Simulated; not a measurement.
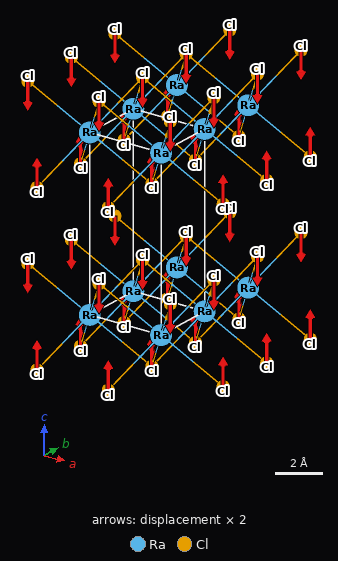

This is a relaxation of crystalline RaCl₂ (built on the CdI2 type) (coarse preliminary run). The starting structure is drawn; red arrows show the displacements (the part carried along by the change of the cell is left out), 2 times their true length.

A ball-and-stick model of the cell of the calculation, repeated 1 × 2 × 1 with one cell outlined, seen slightly off an axis.

Computed with DFT PBE, scalar-relativistic, plane waves, PAW. Set-up: plane-wave cutoff 600 eV; k-point mesh 6 × 6 × 4; occupations gaussian; smearing width 0.05 eV; no spin polarisation; cell relaxed at fixed volume; force threshold 0.04 eV/Å; at most 40 steps.

**What happened in the run?**

After 4 accepted moves (5 points after the start) the energy has fallen by 313 meV per atom. Largest force component: 1.3 eV/Å at the start, 0.036 eV/Å at the end. Pressure: −3.30 GPa at the start and 0.04 GPa at the end. At 1 point the geometry stayed and the basis and grid were re-selected for the new cell (energy shift of less than 0.05 meV per atom at most each time). The largest moves relative to the cell, 0.70 Å, are those of Cl atoms. Ra stays in place. The drawn cell changes at constant volume: a = b 5.003 → 4.977 Å (−0.5 %), c 8.071 → 8.155 Å (+1.0 %). Near-neighbour distances that change, for instance: Cl–Ra 3.533 → 3.177 Å. Among the angles between lasting bonds that change: Ra–Cl–Ra 90.2° → 103.1°, Cl–Ra–Cl 90.2° → 103.1°, Cl–Ra–Cl 89.8° → 76.9°. The space group stays P-3m1 (No. 164).

The PBE fixed-volume relaxation behind this (3 atoms in its input) needed 50 s (wall time) on 4 threads of AMD EPYC 7571. Launch command: `dft run input.yaml --threads 4 --pin off --max-ram 8192MiB --backend cpu --events-out ev --progress --plain --runs-dir out`. The host was shared, and the program was a development build.
